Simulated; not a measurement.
## Electronic structure of C2H8BNOSi (SMILES N=CC([SiH3])BO) in real space

Input

```
crystal:
  periodic: [false, false, false]
  atoms:
    - { symbol: "N", position_ang: [-0.4474, -2.0946, 1.4625] }
    - { symbol: C, position_ang: [0.0427, -0.8953, 1.3144] }
    - { symbol: C, position_ang: [-0.3397, 0.0016, 0.1409] }
    - { symbol: Si, position_ang: [0.6122, -0.5921, -1.4076] }
    - { symbol: B, position_ang: [0.1385, 1.4974, 0.4206] }
    - { symbol: O, position_ang: [0.82621, 1.81881, 1.69] }
    - { symbol: H, position_ang: [-1.1632, -2.4003, 0.779] }
    - { symbol: H, position_ang: [0.8137, -0.5542, 2.0482] }
    - { symbol: H, position_ang: [-1.4022, 0.0019, 0.0371] }
    - { symbol: H, position_ang: [0.1785, 0.2735, -2.5056] }
    - { symbol: H, position_ang: [0.0932, -1.9761, -1.6764] }
    - { symbol: H, position_ang: [2.0156, -0.574, -1.1974] }
    - { symbol: H, position_ang: [0.00151, 2.3545, -0.32139] }
    - { symbol: H, position_ang: [0.11723, 2.05649, 2.31206] }
basis:
  gaussian: { orbitals: "6-31G" }
hamiltonian:
  xc: pbe
  dispersion: d4
relax:
  f_tol: 0.015
  max_steps: 40
output:
  orbitals: {}
```

Launched as:

```sh
dft run input.yaml --threads 1 --pin off --max-ram 2048MiB --backend cpu --events-out ev --progress --plain --runs-dir out
```

The fields are those of the relaxed geometry.

These are results of RKS PBE-D4/6-31G, not measurements.

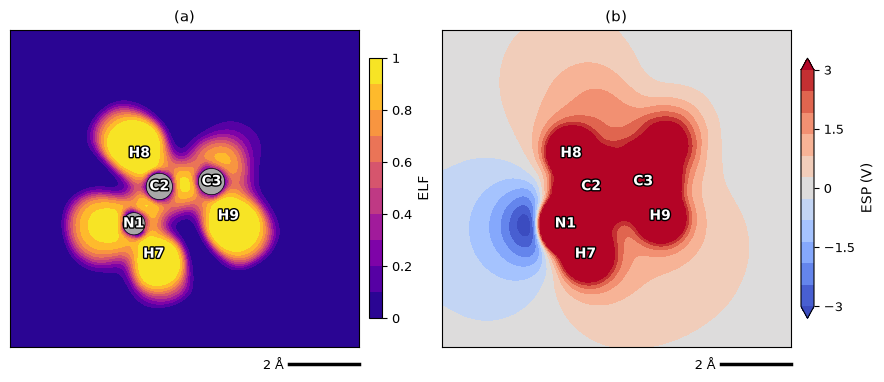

Figure 1. (a) electron localisation function; (b) electrostatic potential on the plane of atoms N1, C2 and C3. Grey discs cover the atomic cores in the ELF map.

### Describe what can be read from this map.

- The section cuts through N, C and H sites.
- C–N (1.30 Å): the ELF peaks at about 0.90 between the atoms: a covalent bond.
- C–C (1.50 Å): the ELF peaks at about 0.95 between the atoms, as expected for a covalent bond.
- N–H (1.04 Å): the ELF climbs to about 1 towards the hydrogen, as it does in any bond to H; an ordinary covalent bond to hydrogen.
- The ELF also peaks beside N1, away from the bonds: lone-pair regions.
- In this plane, outside the dense part of the molecule, the potential is most negative (−3.3 V) near N1.

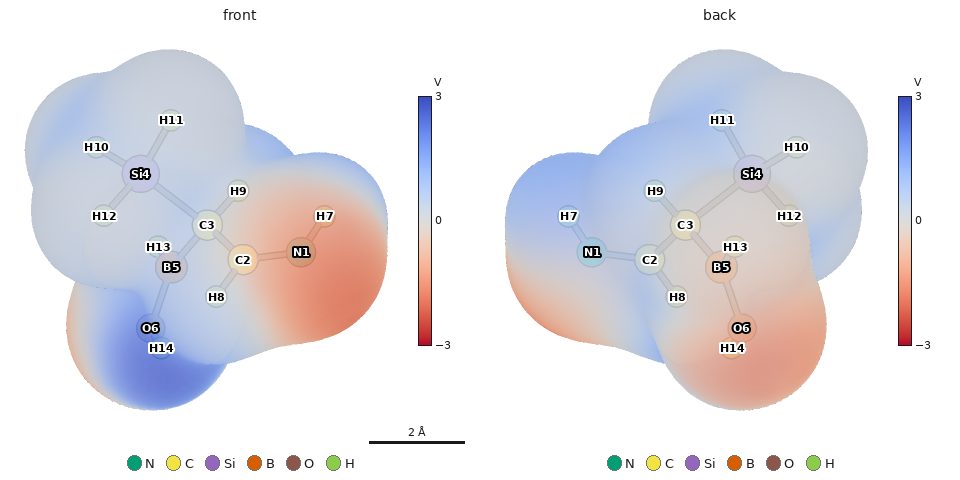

Figure 2. The electrostatic potential painted on the density surface at 0.001 e/bohr³, seen from the front and from behind; the colour scale runs from red (negative) to blue (positive).

### Where is the surface potential most negative and most positive?

The most negative region (about −1.8 V) lies over N1, the most positive (about +2.3 V) over H14. N1 is a likely acceptor of a hydrogen bond.

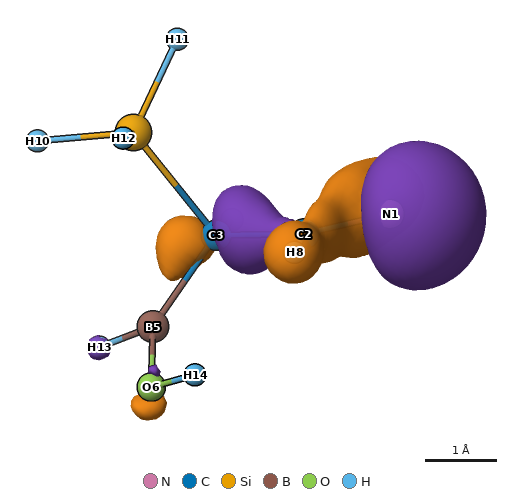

Figure 3. The HOMO at ±0.15 Å⁻³ᐟ² (orange and purple are the two phases), seen at a tilt.

### Describe this orbital and give its energy.

It lies mainly on N1 (about 70 %), C2 (about 10 %), C3 (about 5 %) and H7 (about 5 %); largely a lone pair of N1. Its energy is −5.68 eV.

The PBE-D4/6-31G relaxation behind this (14 atoms in its input) took 1.9 min of wall time on one thread of Arm Neoverse V2, with a peak memory of 0.21 GiB. The host was shared, so the time is rough. The program was a development build.
